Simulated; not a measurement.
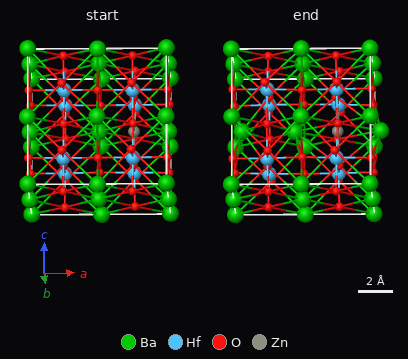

The structure of a defect cell of composition Ba8Hf8O24Zn (cell charge +1) before (left) and after (right) a relaxation, at one scale.

A ball-and-stick model of the cell of the calculation (origin shifted), seen from a free direction.

Method: DFT, PBEsol, PAW, plane waves.

Input
```yaml
crystal:
  lattice:
    - [8.315187, 0.000000, 0.000000]
    - [0.000000, 8.315187, 0.000000]
    - [0.000000, 0.000000, 8.315187]
  atoms:
    - { symbol: Ba, position: [0.004448, 0.004075, 0.000106] }
    - { symbol: Ba, position: [0.000187, 0.998382, 0.501586] }
    - { symbol: Ba, position: [0.998754, 0.500870, 0.002632] }
    - { symbol: Ba, position: [0.001134, 0.500790, 0.500310], spin: 0.143 }
    - { symbol: Ba, position: [0.500988, 0.000861, 0.004712] }
    - { symbol: Ba, position: [0.498207, 0.003653, 0.500747] }
    - { symbol: Ba, position: [0.501747, 0.497176, 0.998940] }
    - { symbol: Ba, position: [0.503665, 0.494734, 0.496808], spin: 0.143 }
    - { symbol: Hf, position: [0.253373, 0.248022, 0.250022] }
    - { symbol: Hf, position: [0.250167, 0.246623, 0.748704] }
    - { symbol: Hf, position: [0.248880, 0.751552, 0.250405] }
    - { symbol: Hf, position: [0.253045, 0.753637, 0.750685] }
    - { symbol: Hf, position: [0.751350, 0.247515, 0.248621] }
    - { symbol: Hf, position: [0.757188, 0.249751, 0.750616] }
    - { symbol: Hf, position: [0.748562, 0.751250, 0.248372] }
    - { symbol: Hf, position: [0.750774, 0.745100, 0.750310] }
    - { symbol: O, position: [0.248995, 0.245099, 0.001234] }
    - { symbol: O, position: [0.252175, 0.254815, 0.504857], spin: 0.143 }
    - { symbol: O, position: [0.252015, 0.750561, 0.001557] }
    - { symbol: O, position: [0.249602, 0.748969, 0.499255], spin: 0.143 }
    - { symbol: O, position: [0.749578, 0.248210, 0.004040] }
    - { symbol: O, position: [0.751958, 0.249883, 0.503239] }
    - { symbol: O, position: [0.746671, 0.749734, 0.997239] }
    - { symbol: O, position: [0.750356, 0.748780, 0.503225] }
    - { symbol: O, position: [0.000336, 0.250476, 0.250831] }
    - { symbol: O, position: [0.997484, 0.249362, 0.750464] }
    - { symbol: O, position: [0.996949, 0.747202, 0.252200] }
    - { symbol: O, position: [0.001889, 0.750388, 0.748487] }
    - { symbol: O, position: [0.499411, 0.250413, 0.252697] }
    - { symbol: O, position: [0.502223, 0.247839, 0.750511] }
    - { symbol: O, position: [0.498306, 0.749344, 0.247462] }
    - { symbol: O, position: [0.500205, 0.747368, 0.751136] }
    - { symbol: O, position: [0.246281, 0.998393, 0.256657] }
    - { symbol: O, position: [0.249508, 0.002521, 0.748706] }
    - { symbol: O, position: [0.250775, 0.497210, 0.253192], spin: 0.143 }
    - { symbol: O, position: [0.250876, 0.500110, 0.748782], spin: 0.143 }
    - { symbol: O, position: [0.746357, 0.000729, 0.252723] }
    - { symbol: O, position: [0.745683, 0.001329, 0.747482] }
    - { symbol: O, position: [0.746142, 0.500632, 0.249793] }
    - { symbol: O, position: [0.751225, 0.497548, 0.751184] }
    - { symbol: Zn, position: [0.252956, 0.500700, 0.498706], spin: 0.143 }
  symmetry: { detect: false }
kpoints:
  mp_grid: { grid: [1, 1, 1], shift: [0.25, 0.25, 0.25] }
hamiltonian:
  xc: pbesol
total_charge: 1
magnetization:
  spin_polarized: true
scf:
  occupations: { method: fermi_dirac, width: 0.01 }
relax:
  f_tol: 0.03
  max_steps: 80
  escape_saddle: false
  adjacent_minimum: "off"
output:
  forces: true
  eigenvalues: true
  populations: true
  charged_corrections: { epsilon: 35 }
```

Run as
```bash
dft run in.yaml --threads 8 --pin off --max-ram 15200MiB --runs-dir r --events-out ev --progress --plain
```

Question: Summarise the run.

Answer: Ba4 moves most: 0.50 Å along −a. By element the largest moves are Ba 0.50 Å, O 0.13 Å, Hf 0.09 Å, Zn 0.02 Å. The cell doesn't change. Among the contacts that change: Ba4–Ba8 4.137 → 3.165 Å, Ba8–Zn41 2.085 → 2.574 Å, Ba4–Zn41 2.094 → 2.577 Å, Ba4–O35 2.921 → 3.388 Å. Bond angles that change, for instance: Ba4–O39–Ba8 90.0° → 73.6°, Ba4–O24–Ba8 89.5° → 73.6°, Ba4–O25–Hf9 90.4° → 103.3°. After 8 geometry steps the energy has fallen by 5.540 eV per cell of the calculation. The largest force component goes from 12 to 0.02 eV/Å.

Limits of the set-up: the periodic images lie only 8.3 Å apart, so the values are limited by the cell's size; the cell is charged, on a uniform background, and energies carry no finite-size correction.

A run of the PBEsol relaxation behind this (41 atoms in its input) needed 8.2 s of wall time on one NVIDIA GB200 GPU, with 8 threads of Arm Neoverse V2. The host was shared with other jobs. The program was a development build.
